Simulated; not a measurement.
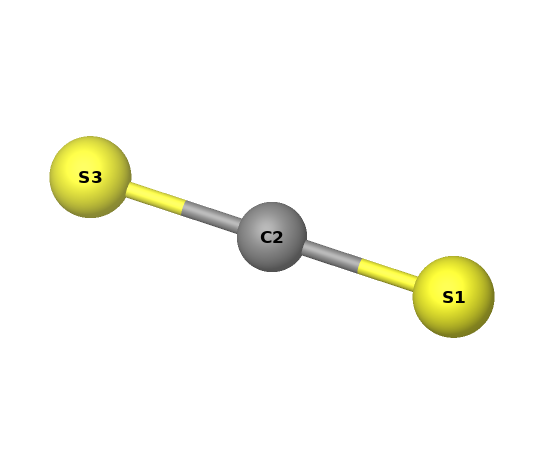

Atoms carry their numbers in the input. The geometry was computed by an optimisation with PBE0-D4/def2-TZVP. No frequency run is at hand to confirm it as a minimum.

What are the angles S1–C2–S3?

| angle | degrees |
| --- | --- |
| S1–C2–S3 | 180.0 |

The PBE0-D4/def2-TZVP relaxation behind this (3 atoms in its input) took 3.5 s (wall time) on 4 threads of Arm Neoverse V1. The host was shared, so the time is rough. The program was a development build.
